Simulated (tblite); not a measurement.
Run report: C$_{3}$H$_{10}$Si, geometry relaxation (part 2 of 2)

Continued. System: C$_{3}$H$_{10}$Si, SMILES C[SiH](C)C. Method: GFN2-xTB geometry optimisation, gas phase (tblite 0.8.0). 

### Trajectory as extended XYZ, continued
```
14
Properties=species:S:1:pos:R:3:forces:R:3 step=40 energy=-360.01892
C    -1.4409    1.0719    0.0146    0.0230  -0.0150  -0.0050
Si    0.0566    0.0307   -0.5421   -0.0010   0.0290   0.0000
C     1.6462    0.6946    0.2787    0.0140   0.0170  -0.0020
C    -0.2123   -1.7822   -0.0289   -0.0010   0.0320   0.0030
H    -1.3751    2.0933   -0.3496    0.0150  -0.0190   0.0010
H    -1.5060    1.1165    1.0987   -0.0010   0.0010   0.0020
H    -2.3761    0.6551   -0.3487    0.0300  -0.0010  -0.0180
H     2.1902    1.3428   -0.4005    0.0120   0.0340  -0.0110
H     2.3210   -0.1056    0.5671   -0.0160  -0.0310  -0.0250
H     1.4330    1.2741    1.1717   -0.0330  -0.0020   0.0210
H     0.6137   -2.4129   -0.3446   -0.0090   0.0130   0.0010
H    -1.1207   -2.1889   -0.4629    0.0030  -0.0010   0.0040
H    -0.2964   -1.8666    1.0505   -0.0100  -0.0460   0.0280
H     0.2027    0.1094   -2.0084   -0.0260  -0.0110   0.0030
14
Properties=species:S:1:pos:R:3:forces:R:3 step=43 energy=-360.02051
C    -1.4442    1.0681    0.0103    0.0160  -0.0110  -0.0120
Si    0.0613    0.0378   -0.5379    0.0220  -0.0340  -0.0710
C     1.6578    0.6964    0.2751   -0.0340  -0.0210  -0.0040
C    -0.2149   -1.7726   -0.0183   -0.0060   0.0030   0.0070
H    -1.3761    2.0941   -0.3360    0.0330   0.0330   0.0050
H    -1.5335    1.0913    1.0927    0.0030   0.0110   0.0170
H    -2.3694    0.6575   -0.3820    0.0000  -0.0280  -0.0180
H     2.1793    1.3695   -0.3991    0.0070   0.0230   0.0660
H     2.3424   -0.1087    0.5277   -0.0110   0.0000  -0.0530
H     1.4510    1.2386    1.1938   -0.0060   0.0250  -0.0310
H     0.6056   -2.4117   -0.3308    0.0170   0.0260   0.0080
H    -1.1232   -2.1794   -0.4521   -0.0160   0.0170   0.0010
H    -0.3027   -1.8539    1.0613   -0.0020  -0.0410   0.0220
H     0.2024    0.1050   -2.0091   -0.0220  -0.0030   0.0640
14
Properties=species:S:1:pos:R:3:forces:R:3 step=45 energy=-360.02194
C    -1.4444    1.0652    0.0078   -0.0110   0.0230  -0.0030
Si    0.0650    0.0407   -0.5346   -0.0050  -0.0490   0.0160
C     1.6635    0.6979    0.2729   -0.0320  -0.0150  -0.0120
C    -0.2172   -1.7663   -0.0096   -0.0080  -0.0490   0.0240
H    -1.3711    2.0943   -0.3294    0.0240   0.0270   0.0170
H    -1.5531    1.0794    1.0896    0.0120   0.0040  -0.0230
H    -2.3614    0.6566   -0.4060    0.0000  -0.0150   0.0010
H     2.1713    1.3881   -0.3958    0.0030   0.0060   0.0960
H     2.3540   -0.1105    0.4982   -0.0030   0.0280  -0.0430
H     1.4625    1.2192    1.2057    0.0110   0.0110  -0.0560
H     0.6019   -2.4061   -0.3240    0.0230   0.0140   0.0100
H    -1.1251   -2.1703   -0.4473   -0.0160   0.0180   0.0020
H    -0.3079   -1.8564    1.0701    0.0070  -0.0060  -0.0150
H     0.1977    0.1005   -2.0021   -0.0030   0.0020  -0.0130
14
Properties=species:S:1:pos:R:3:forces:R:3 step=47 energy=-360.02337
C    -1.4447    1.0634    0.0038   -0.0170   0.0290   0.0040
Si    0.0677    0.0401   -0.5352   -0.0490  -0.0050   0.0770
C     1.6656    0.6971    0.2691    0.0080   0.0140  -0.0010
C    -0.2196   -1.7628   -0.0015    0.0000  -0.0440   0.0130
H    -1.3667    2.0978   -0.3197    0.0070  -0.0220   0.0170
H    -1.5665    1.0652    1.0852    0.0160   0.0000  -0.0560
H    -2.3557    0.6549   -0.4264    0.0200   0.0280   0.0200
H     2.1665    1.4071   -0.3836   -0.0110   0.0000   0.0490
H     2.3637   -0.1116    0.4680    0.0020   0.0310  -0.0140
H     1.4707    1.2006    1.2128    0.0000  -0.0210  -0.0330
H     0.6003   -2.4020   -0.3146    0.0090  -0.0110   0.0060
H    -1.1290   -2.1622   -0.4405   -0.0030  -0.0030   0.0040
H    -0.3115   -1.8532    1.0780    0.0070   0.0070  -0.0180
H     0.1950    0.0977   -1.9999    0.0100  -0.0020  -0.0690
14
Properties=species:S:1:pos:R:3:forces:R:3 step=49 energy=-360.02455
C    -1.4466    1.0617   -0.0024    0.0010   0.0010  -0.0010
Si    0.0691    0.0407   -0.5369   -0.0210   0.0260   0.0070
C     1.6700    0.6960    0.2635    0.0090   0.0110   0.0080
C    -0.2221   -1.7585    0.0081    0.0050  -0.0020  -0.0100
H    -1.3661    2.1022   -0.3031    0.0090  -0.0210  -0.0020
H    -1.5821    1.0412    1.0761    0.0090   0.0060  -0.0150
H    -2.3502    0.6573   -0.4509    0.0050   0.0440   0.0120
H     2.1610    1.4324   -0.3655   -0.0270   0.0070  -0.0140
H     2.3780   -0.1109    0.4290    0.0080   0.0170   0.0020
H     1.4816    1.1700    1.2227   -0.0150  -0.0300   0.0120
H     0.5964   -2.4018   -0.2989    0.0070  -0.0230  -0.0020
H    -1.1337   -2.1548   -0.4284   -0.0020  -0.0220   0.0000
H    -0.3151   -1.8385    1.0873    0.0030  -0.0030   0.0150
H     0.1957    0.0952   -2.0052    0.0080  -0.0100  -0.0110
14
Properties=species:S:1:pos:R:3:forces:R:3 step=52 energy=-360.02519
C    -1.4494    1.0593   -0.0072    0.0070  -0.0060  -0.0050
Si    0.0703    0.0437   -0.5369    0.0210  -0.0050  -0.0270
C     1.6757    0.6955    0.2596   -0.0150  -0.0080   0.0010
C    -0.2242   -1.7533    0.0162    0.0020  -0.0010  -0.0070
H    -1.3663    2.1037   -0.2891    0.0220   0.0160  -0.0100
H    -1.6001    1.0198    1.0677    0.0080   0.0110   0.0210
H    -2.3462    0.6634   -0.4743   -0.0210   0.0260  -0.0030
H     2.1505    1.4534   -0.3557   -0.0290   0.0140  -0.0090
H     2.3940   -0.1083    0.3938    0.0060   0.0130  -0.0050
H     1.4952    1.1385    1.2346   -0.0160  -0.0140   0.0170
H     0.5914   -2.4030   -0.2852    0.0090  -0.0100  -0.0030
H    -1.1370   -2.1500   -0.4174   -0.0020  -0.0180  -0.0020
H    -0.3186   -1.8249    1.0961    0.0060  -0.0080   0.0120
H     0.2007    0.0941   -2.0068    0.0020  -0.0100   0.0200
14
Properties=species:S:1:pos:R:3:forces:R:3 step=54 energy=-360.02621
C    -1.4535    1.0551   -0.0159    0.0060   0.0190  -0.0030
Si    0.0742    0.0463   -0.5353   -0.0060  -0.0500   0.0350
C     1.6836    0.6938    0.2534   -0.0090   0.0030  -0.0100
C    -0.2281   -1.7455    0.0322   -0.0010  -0.0230   0.0100
H    -1.3590    2.1066   -0.2662    0.0240   0.0210  -0.0040
H    -1.6356    0.9855    1.0529    0.0180   0.0130   0.0060
H    -2.3388    0.6785   -0.5197   -0.0180   0.0170   0.0010
H     2.1219    1.4931   -0.3369   -0.0280   0.0170   0.0170
H     2.4240   -0.0978    0.3244    0.0030   0.0060  -0.0070
H     1.5216    1.0788    1.2558   -0.0160   0.0000   0.0120
H     0.5846   -2.4030   -0.2620   -0.0070   0.0030   0.0000
H    -1.1434   -2.1408   -0.3991    0.0180  -0.0130   0.0040
H    -0.3250   -1.8084    1.1136    0.0110  -0.0010  -0.0250
H     0.2092    0.0897   -2.0018    0.0030  -0.0100  -0.0360
14
Properties=species:S:1:pos:R:3:forces:R:3 step=56 energy=-360.03009
C    -1.4537    1.0544   -0.0379    0.0310   0.0590  -0.0340
Si    0.0794    0.0345   -0.5351   -0.1350  -0.0240   0.0500
C     1.6868    0.6907    0.2396    0.0680   0.0710  -0.0180
C    -0.2339   -1.7439    0.0684    0.0080  -0.0060   0.0050
H    -1.3183    2.1175   -0.2170    0.0330  -0.0220   0.0110
H    -1.6931    0.9256    1.0142    0.0150   0.0160   0.0000
H    -2.3250    0.7427   -0.6089    0.0370  -0.0130   0.0220
H     2.0341    1.5901   -0.2633   -0.0530  -0.0110   0.0380
H     2.4842   -0.0435    0.1624   -0.0220  -0.0070   0.0100
H     1.5628    0.9304    1.2912   -0.0020   0.0010   0.0210
H     0.5776   -2.4102   -0.2114   -0.0540  -0.0040  -0.0100
H    -1.1546   -2.1342   -0.3587    0.0710  -0.0390   0.0300
H    -0.3308   -1.7861    1.1518    0.0000   0.0040  -0.0610
H     0.2204    0.0640   -1.9998    0.0040  -0.0260  -0.0630
14
Properties=species:S:1:pos:R:3:forces:R:3 step=58 energy=-360.01611
C    -1.4367    1.0660   -0.0662   -0.1030   0.0560  -0.0470
Si    0.0761    0.0024   -0.5406   -0.1080   0.1110  -0.0930
C     1.6742    0.6931    0.2251    0.3350   0.1860   0.1610
C    -0.2348   -1.7582    0.1100    0.0210   0.0720  -0.0680
H    -1.2343    2.1299   -0.1664    0.0440  -0.0500   0.0320
H    -1.7310    0.8814    0.9653    0.0030   0.0480  -0.0510
H    -2.3054    0.8562   -0.6942    0.1930  -0.0610   0.1030
H     1.8946    1.7099   -0.1417   -0.1130  -0.4930   0.2350
H     2.5420    0.0611   -0.0253   -0.4020   0.3030   0.1790
H     1.5854    0.7366    1.3233    0.1590   0.0250  -0.5050
H     0.5776   -2.4260   -0.1590   -0.0570  -0.0530  -0.0370
H    -1.1578   -2.1433   -0.3142    0.0590  -0.1190   0.0480
H    -0.3273   -1.7819    1.1922   -0.0290   0.0200  -0.0100
H     0.2131    0.0048   -2.0127    0.0010  -0.0440   0.0530
14
Properties=species:S:1:pos:R:3:forces:R:3 step=61 energy=-360.02551
C    -1.4248    1.0761   -0.0661   -0.0280   0.1400  -0.0960
Si    0.0673   -0.0042   -0.5528    0.0120   0.1060  -0.0140
C     1.6571    0.6954    0.2298    0.2620   0.2090  -0.0090
C    -0.2289   -1.7638    0.1011   -0.0220  -0.0230   0.0070
H    -1.2028    2.1379   -0.1724   -0.0140  -0.1210   0.0050
H    -1.7008    0.9026    0.9680   -0.0380   0.0230   0.0830
H    -2.3044    0.8698   -0.6751    0.1300  -0.0300   0.0460
H     1.8685    1.7178   -0.1267   -0.0900  -0.5070   0.1970
H     2.5301    0.0725   -0.0132   -0.3400   0.2730   0.1400
H     1.5594    0.7350    1.3209    0.1250   0.0150  -0.3100
H     0.5801   -2.4340   -0.1674    0.0240  -0.0310  -0.0470
H    -1.1469   -2.1672   -0.3129   -0.0210  -0.0790   0.0010
H    -0.3195   -1.7894    1.1839   -0.0110   0.0460  -0.0070
H     0.2015   -0.0165   -2.0214    0.0110  -0.0220   0.0020
14
Properties=species:S:1:pos:R:3:forces:R:3 step=63 energy=-360.03689
C    -1.4380    1.0673   -0.0495    0.0130   0.0210   0.0000
Si    0.0712    0.0160   -0.5434   -0.0080   0.0210   0.0040
C     1.6706    0.6947    0.2363   -0.0450  -0.0120  -0.0240
C    -0.2304   -1.7553    0.0806   -0.0060  -0.0100  -0.0090
H    -1.2617    2.1268   -0.2018    0.0250   0.0330  -0.0060
H    -1.6895    0.9237    0.9969   -0.0030   0.0180   0.0380
H    -2.3152    0.8000   -0.6312    0.0160  -0.0290  -0.0110
H     1.9579    1.6437   -0.2030   -0.0170   0.0520  -0.0140
H     2.4999    0.0098    0.0940    0.0170  -0.0380  -0.0140
H     1.5555    0.8491    1.3036   -0.0010   0.0160   0.0680
H     0.5799   -2.4218   -0.1970   -0.0010  -0.0170  -0.0230
H    -1.1482   -2.1534   -0.3409    0.0040  -0.0570   0.0080
H    -0.3242   -1.7924    1.1628   -0.0020   0.0200  -0.0110
H     0.2078    0.0238   -2.0118    0.0090  -0.0190  -0.0050
14
Properties=species:S:1:pos:R:3:forces:R:3 step=65 energy=-360.03883
C    -1.4318    1.0744   -0.0529    0.0160   0.0140   0.0090
Si    0.0674    0.0085   -0.5459    0.0000   0.0090   0.0080
C     1.6618    0.6962    0.2354   -0.0270   0.0060   0.0040
C    -0.2290   -1.7624    0.0834   -0.0090  -0.0110  -0.0120
H    -1.2363    2.1320   -0.1992    0.0040   0.0140  -0.0050
H    -1.6858    0.9288    0.9931   -0.0070   0.0250   0.0230
H    -2.3122    0.8226   -0.6370    0.0250  -0.0210  -0.0060
H     1.9252    1.6631   -0.1820   -0.0150   0.0130   0.0020
H     2.5039    0.0313    0.0710    0.0020  -0.0180  -0.0170
H     1.5514    0.8216    1.3084    0.0070   0.0130   0.0260
H     0.5823   -2.4276   -0.1952    0.0030  -0.0050  -0.0150
H    -1.1453   -2.1664   -0.3354   -0.0060  -0.0460   0.0060
H    -0.3210   -1.7977    1.1660    0.0010   0.0220  -0.0160
H     0.2051    0.0079   -2.0141    0.0070  -0.0140  -0.0070
14
Properties=species:S:1:pos:R:3:forces:R:3 step=67 energy=-360.03999
C    -1.4224    1.0855   -0.0558    0.0210   0.0140   0.0100
Si    0.0614   -0.0023   -0.5479    0.0040  -0.0080   0.0060
C     1.6484    0.6986    0.2357    0.0060   0.0440   0.0360
C    -0.2271   -1.7744    0.0848   -0.0120  -0.0150  -0.0140
H    -1.2009    2.1395   -0.1996   -0.0290  -0.0230  -0.0030
H    -1.6785    0.9431    0.9907   -0.0080   0.0280   0.0060
H    -2.3075    0.8521   -0.6407    0.0350  -0.0070   0.0010
H     1.8806    1.6863   -0.1564   -0.0120  -0.0580   0.0240
H     2.5065    0.0600    0.0456   -0.0240   0.0120  -0.0130
H     1.5444    0.7914    1.3146    0.0180   0.0070  -0.0340
H     0.5867   -2.4359   -0.1968    0.0060   0.0110  -0.0010
H    -1.1409   -2.1883   -0.3303   -0.0140  -0.0220   0.0040
H    -0.3159   -1.8089    1.1678    0.0060   0.0200  -0.0200
H     0.2011   -0.0147   -2.0160    0.0040  -0.0040  -0.0020
14
Properties=species:S:1:pos:R:3:forces:R:3 step=70 energy=-360.04090
C    -1.4209    1.0885   -0.0502    0.0120  -0.0090   0.0070
Si    0.0593   -0.0026   -0.5428    0.0070  -0.0170   0.0020
C     1.6459    0.6998    0.2401   -0.0190  -0.0110   0.0010
C    -0.2279   -1.7793    0.0772   -0.0060  -0.0100  -0.0040
H    -1.2034    2.1401   -0.2108   -0.0200   0.0040  -0.0080
H    -1.6737    0.9622    0.9992    0.0020   0.0140   0.0000
H    -2.3058    0.8431   -0.6294    0.0040   0.0000   0.0010
H     1.8858    1.6753   -0.1694    0.0100   0.0330  -0.0180
H     2.4988    0.0526    0.0642    0.0150  -0.0190  -0.0170
H     1.5417    0.8162    1.3144   -0.0070  -0.0040   0.0400
H     0.5890   -2.4352   -0.2085    0.0080   0.0070   0.0040
H    -1.1399   -2.1980   -0.3372   -0.0120   0.0010  -0.0020
H    -0.3146   -1.8172    1.1598    0.0060   0.0060  -0.0050
H     0.2015   -0.0137   -2.0111    0.0010   0.0040   0.0000
14
Properties=species:S:1:pos:R:3:forces:R:3 step=72 energy=-360.04108
C    -1.4209    1.0883   -0.0481    0.0050  -0.0020  -0.0030
Si    0.0596   -0.0021   -0.5413    0.0030  -0.0040   0.0030
C     1.6464    0.7002    0.2414   -0.0080   0.0020   0.0040
C    -0.2289   -1.7800    0.0746   -0.0010  -0.0030   0.0030
H    -1.2088    2.1403   -0.2138   -0.0090   0.0000  -0.0080
H    -1.6733    0.9664    1.0017    0.0050   0.0070   0.0010
H    -2.3047    0.8373   -0.6266   -0.0080  -0.0020   0.0030
H     1.8921    1.6722   -0.1755    0.0010   0.0060  -0.0020
H     2.4960    0.0470    0.0696    0.0120  -0.0080  -0.0070
H     1.5419    0.8247    1.3156   -0.0040  -0.0080   0.0090
H     0.5893   -2.4343   -0.2110    0.0030   0.0030   0.0030
H    -1.1410   -2.1999   -0.3389   -0.0020   0.0080  -0.0040
H    -0.3147   -1.8172    1.1573    0.0040  -0.0020   0.0000
H     0.2026   -0.0110   -2.0095    0.0000   0.0040  -0.0010
14
Properties=species:S:1:pos:R:3:forces:R:3 step=74 energy=-360.04111
C    -1.4205    1.0883   -0.0486   -0.0030   0.0000  -0.0030
Si    0.0598   -0.0029   -0.5410   -0.0010   0.0040   0.0000
C     1.6463    0.7003    0.2415    0.0060  -0.0020   0.0010
C    -0.2290   -1.7806    0.0753    0.0020   0.0040   0.0000
H    -1.2084    2.1404   -0.2138   -0.0040   0.0000  -0.0080
H    -1.6737    0.9666    1.0011    0.0050   0.0060   0.0000
H    -2.3046    0.8388   -0.6275   -0.0030  -0.0060   0.0050
H     1.8902    1.6738   -0.1740   -0.0030  -0.0050   0.0070
H     2.4971    0.0484    0.0666   -0.0030   0.0040  -0.0010
H     1.5423    0.8216    1.3164    0.0010  -0.0070  -0.0020
H     0.5897   -2.4343   -0.2102   -0.0010  -0.0010   0.0020
H    -1.1414   -2.1996   -0.3387    0.0020   0.0040  -0.0010
H    -0.3144   -1.8174    1.1579    0.0010  -0.0030   0.0010
H     0.2026   -0.0114   -2.0093    0.0000   0.0030   0.0000
```

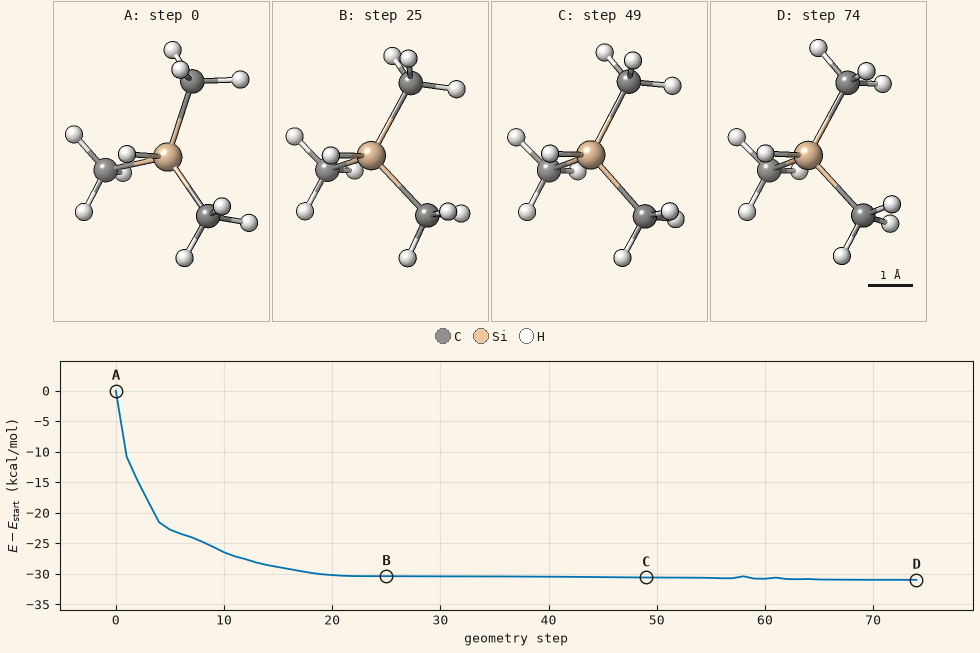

**Figure 1.** Frames of the relaxation (ball-and-stick view, seen at a tilt) above the curves, on which the letters mark them (steps are counted from 0).

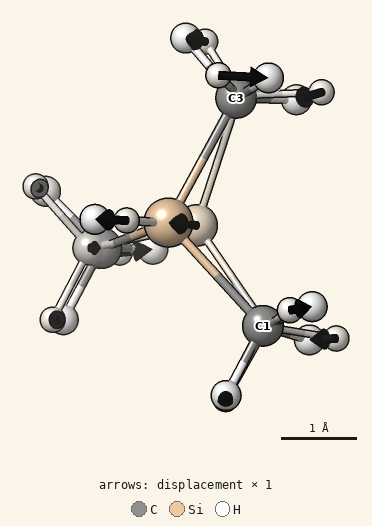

**Figure 2.** Start (faint) and end (solid) with the displacements as black arrows, at true length (ball-and-stick view, seen at a tilt). The two geometries are laid on each other by the best rigid fit. Over 74 geometry steps the energy falls by 31.0 kcal/mol. The largest force component goes from 3.2 to 0.008 eV/Å. The largest move after the best rigid fit is that of H10, 0.72 Å. Largest moves by element: H 0.72 Å, Si 0.58 Å, C 0.19 Å. Among the contacts that change: C1–Si2 1.799 → 1.904 Å, Si2–C4 1.821 → 1.904 Å, C4–H13 1.148 → 1.087 Å, Si2–C3 1.852 → 1.904 Å. Among the angles that change: C4–Si2–H14 88.6° → 109.4°, C3–Si2–H14 91.8° → 109.3°, C1–Si2–H14 92.7° → 109.6°. (Atoms are counted from 1 in the order of the input.)

This output came from the following input.

### Input file
```
{"job": {"kind": "relax", "xc": "GFN2-xTB", "basis": "xTB"}, "charge": 0, "multiplicity": 1}
C     -1.440200     1.087400     0.007800
Si    -0.016500    -0.011400     0.034000
C      1.671300     0.697000     0.316600
C     -0.207500    -1.816000    -0.112700
H     -1.231600     2.014000    -0.532400
H     -1.688700     1.404700     1.043600
H     -2.356000     0.621000    -0.410800
H      1.981100     1.196100    -0.627000
H      2.419600    -0.052800     0.581800
H      1.615600     1.501400     1.077600
H      0.677900    -2.310700    -0.539500
H     -1.118500    -2.119900    -0.650200
H     -0.320900    -2.234400     0.950800
H      0.150300     0.055500    -1.444000
```

The first line tells a small driver script what to run in tblite; the rest is the geometry in Å.

Launched with:
```bash
OMP_NUM_THREADS=1 python <driver script> task.json out
```

### Summary

| quantity | value |
| --- | --- |
| outcome | converged |
| total energy | −360.0411 eV |
| hardware | 1 CPU thread, shared host |
| wall time | 0.65 s |
| peak memory | 0.31 GiB |

Hardware used: one thread of Arm Neoverse V2. The machine was shared with other jobs.
